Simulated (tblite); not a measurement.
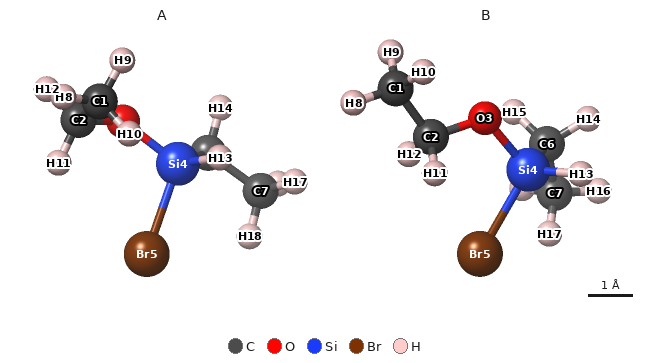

Two geometries of C4H11BrOSi, drawn at one scale. One is the start of a relaxation, the other its converged end. A ball-and-stick model, seen from a free direction.

Level of theory: GFN2-xTB geometry optimisation, gas phase in tblite. 

Which one is relaxed?

Answer. Structure A is the relaxed one. The largest move after the best rigid fit is that of H17, 2.08 Å. Largest moves by element: H 2.08 Å, O 1.30 Å, C 0.84 Å, Si 0.72 Å, Br 0.21 Å. Among the contacts that change: O3–Si4 1.718 → 1.609 Å, C2–O3 1.358 → 1.402 Å, C6–H15 1.134 → 1.092 Å, C2–H11 1.132 → 1.097 Å. Bond angles that change, for instance: C2–O3–Si4 114.1° → 129.9°, Br5–Si4–H13 112.9° → 103.4°, O3–Si4–H13 107.4° → 114.4°. Among other motions, groups turn about C2–O3 by about 115°, C6–C7 by about 55°, O3–Si4 by about 55°. After 226 geometry steps the energy has fallen by 22.2 kcal/mol. Cost: 3.1 s on 1 thread of Arm Neoverse N1 (shared host).
